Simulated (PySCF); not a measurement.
## Electronic structure of PF (triplet) in real space

```tsv
atom	x (Å)	y (Å)	z (Å)
P	0.0000	0.0000	-0.6075
F	0.0000	0.0000	0.9905
```

Level of theory: PySCF 2.14.0, PBE0/def2-TZVPPD, non-relativistic Hamiltonian with scalar-relativistic core potentials where named, at a bond length of 1.598 Å.

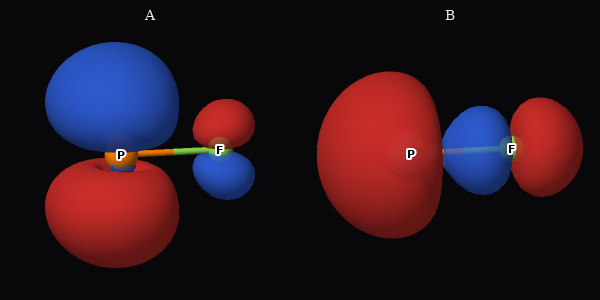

Figure 1. Two frontier α-spin orbitals, each drawn at the value that holds 80 % of its norm (red and blue are the two phases), in no order; of a degenerate pair one member is drawn.

Q: Label each orbital by symmetry, say whether it is occupied, and order them by energy.

A: Orbital B: σ, occupied in this spin, −12.86 eV; shared between the atoms (P 60 %, F 40 %).
Orbital A: π, occupied in this spin, −6.96 eV; mainly on P (95 %).

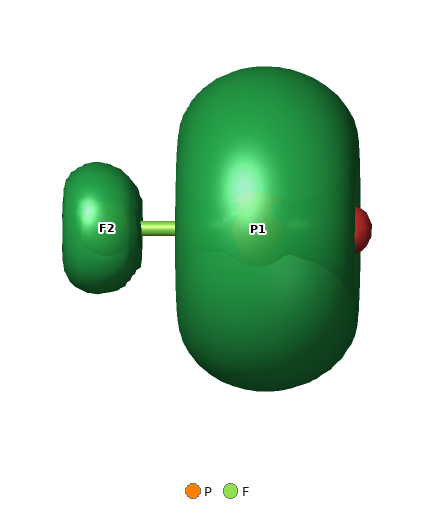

Figure 2. Isosurfaces of the spin density (α minus β) at +0.03 (green) and −0.03 e/Å³ (red), seen from one side.

Q: Describe the spin distribution.

A: The unpaired spin (2 electrons) lies mostly on P1 (about 1.8) and F2 (about 0.2), in electrons by Hirshfeld's partition.

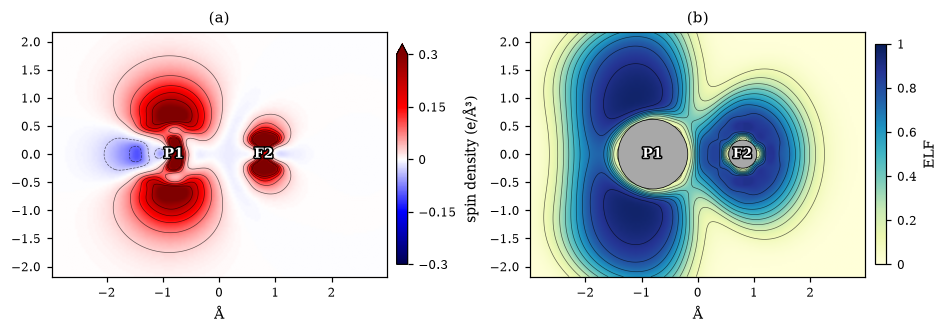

Figure 3. (a) spin density; (b) ELF on a plane that holds the molecular axis. Grey discs cover the atomic cores in the ELF map.

Q: Interpret the plot.

A: The plane passes through P and F nuclei.
P–F (1.60 Å): the ELF peaks at about 0.85 in the valence shell of F, 0.6 Å from its nucleus, and is about 0.65 at the midpoint.
The ELF also peaks beside P1 and F2, away from the bonds: non-bonding electrons, paired or unpaired.
